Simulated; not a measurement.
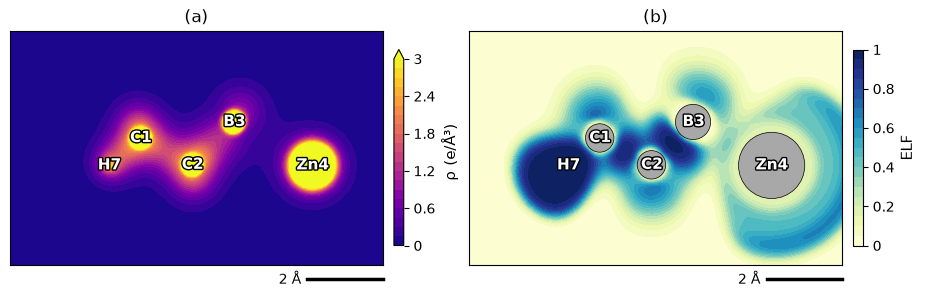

C2H7BZn. (a) total electron density; (b) electron localisation function on the plane of atoms C2, B3 and Zn4. Grey discs cover the atomic cores in the ELF map.

Geometry: B3LYP-D3(BJ)/def2-SVP.

Method: isolated molecule in a Gaussian basis; Kohn-Sham density functional theory, functional PBE0.

| atom | x (Å) | y (Å) | z (Å) |
| --- | --- | --- | --- |
| C | 0.3191 | 1.3225 | 1.5950 |
| C | -0.0110 | 0.3418 | 0.4449 |
| B | -0.9392 | 1.1272 | -0.5702 |
| Zn | -1.4224 | -0.4304 | -2.3062 |
| H | 0.8423 | 2.2188 | 1.2236 |
| H | -0.5944 | 1.6636 | 2.1090 |
| H | 0.9679 | 0.8489 | 2.3506 |
| H | -0.5021 | -0.5488 | 0.8711 |
| H | 0.9334 | 0.0043 | -0.0135 |
| H | -2.1239 | 1.2541 | -0.3361 |
| H | -0.4489 | 1.8914 | -1.3763 |

Question: What does the map show?

Answer:
- The plane passes through C, B, Zn and H nuclei.
- C–C (1.55 Å): ρ at the midpoint is about 1.5 e/Å³; the ELF peaks at about 0.95 between the atoms, as expected for a shared electron pair.
- C–B (1.58 Å): the density is about 1.4 e/Å³ at the midpoint; the ELF peaks at about 0.95 between the atoms, as expected for localised, covalent bonding.
- Zn–B (2.38 Å): ρ at the midpoint is about 0.25 e/Å³; the ELF is about 0.30 at the midpoint.
- C–H (1.10 Å): ρ at the midpoint is about 1.9 e/Å³; the ELF climbs to about 1 towards the hydrogen, as it does in any bond to H (an ordinary covalent bond to hydrogen).

Cost: the run behind this (11 atoms in its input) took 9.9 s of wall time on 2 threads of Arm Neoverse V1. Launch command: `dft run input.yaml --threads 2 --pin off --max-ram 4350MiB --events-out events.jsonl --progress --plain --runs-dir runs`. The host was shared, and the program was a development build.
